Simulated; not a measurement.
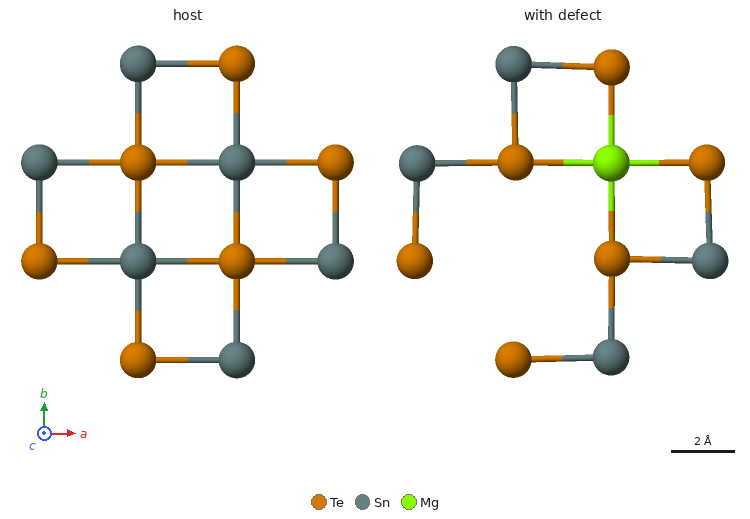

Left: perfect SnTe. Right: the same region with a pair of point defects, after relaxing the atoms in a supercell of 64 sites. A ball-and-stick model of the atoms within 6.0 Å of one point, in a slice 4.2 Å thick across the line of sight, seen along the c axis.

All numbers below come from an electronic-structure code, DFT, PBEsol, PAW, plane waves. (plane-wave cutoff 420 eV; k-point mesh 1 × 1 × 1; mesh shifted by (0.25, 0.25, 0.25); no spin polarisation) Fermi-Dirac smearing of 0.01 eV. The axes drawn are those of the host's conventional cell.

What kind of defect was made?

A tin atom is replaced by magnesium and a tin atom is taken out (a vacancy), the two sites 4.4 Å apart.

The charge state of the cell is 0.

What does the relaxation do around it?

In the host the Sn atom has 6 Te at 3.14 Å; the Mg atom ends with 6 Te at 3.04 to 3.06 Å. Around the empty Sn site the host had 6 Te at 3.14 Å; after relaxation the nearest atoms are 6 Te at 3.12 to 3.15 Å. Of the host's atoms, a tellurium atom moves furthest from its site, by 0.12 Å.

The PBEsol relaxation behind this (63 atoms in its input) took 8 s on one NVIDIA H100 GPU, with 4 threads of AMD EPYC 7R13. Launch command: `dft run in.yaml --threads 4 --pin off --max-ram 42750MiB --runs-dir r --events-out ev --progress --plain --backend cuda --devices 0, --max-vram 37GiB`. The machine was shared with other jobs. The program was a development build.
